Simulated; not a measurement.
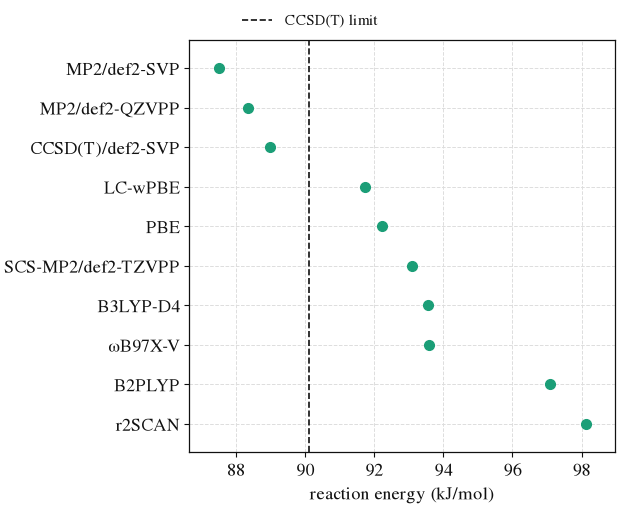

Electronic reaction energy of C₂H₆F₂Si (C[Si](C)(F)F) + NH₃ (N) → C₂H₈FNSi (C[Si](C)(N)F) + HF (F) (SMILES in brackets) at several levels (functionals in def2-TZVPP unless a basis is named), isolated molecules at PBE0-D4 triple-zeta geometries, minima by their frequencies, no zero-point or thermal terms. The line is frozen-core CCSD(T) at the basis limit (MP2 extrapolated from triple and quadruple zeta, plus CCSD(T) less MP2 in a smaller set). B2PLYP holds a correlation term that converges slowly with the basis, so part of the distance to the limit is basis error. No dispersion term is added to LC-wPBE, PBE, B2PLYP and r2SCAN. The distance of MP2/def2-SVP, MP2/def2-QZVPP, CCSD(T)/def2-SVP and SCS-MP2/def2-TZVPP to the limit includes basis error.

**What range do the values span, the line included?**

From 87.5 kJ/mol (MP2/def2-SVP) to 98.1 kJ/mol (r2SCAN).

**Which level comes closest to the line (CCSD(T) limit), and which misses most?**

Closest CCSD(T)/def2-SVP (89.0 kJ/mol), against 90.1 kJ/mol; farthest r2SCAN (98.1 kJ/mol).
